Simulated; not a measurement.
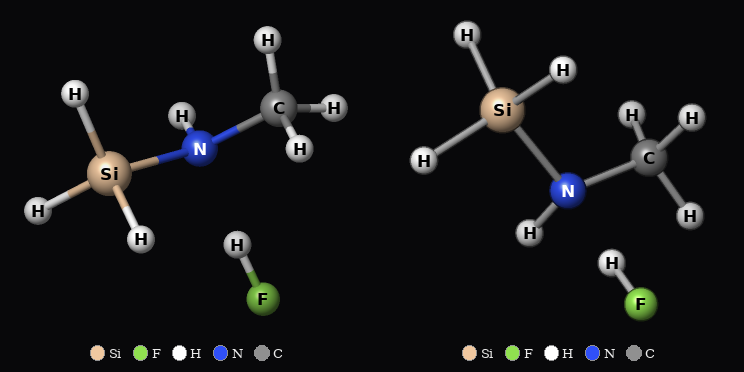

Figure made from data computed with an electronic-structure code.

Two views of one molecule.

What is the molecular formula?

CH8FNSi, 12 atoms: 1 carbon, 8 hydrogen, 1 fluorine, 1 nitrogen and 1 silicon. Judged by distances it falls into 2 fragments: CH7NSi, HF.

Which point group does it belong to?

C1.

How many bonds of each kind are drawn?

3 Si–H, 3 C–H, 1 F–H, 1 N–H, 1 N–Si, 1 C–N. Sticks follow a distance rule.

Cost: the PBE0-D4/def2-TZVP run behind this (12 atoms in its input) took 29 s (wall time) on 4 threads of Arm Neoverse V2. The host was shared with other jobs. The program was a development build.
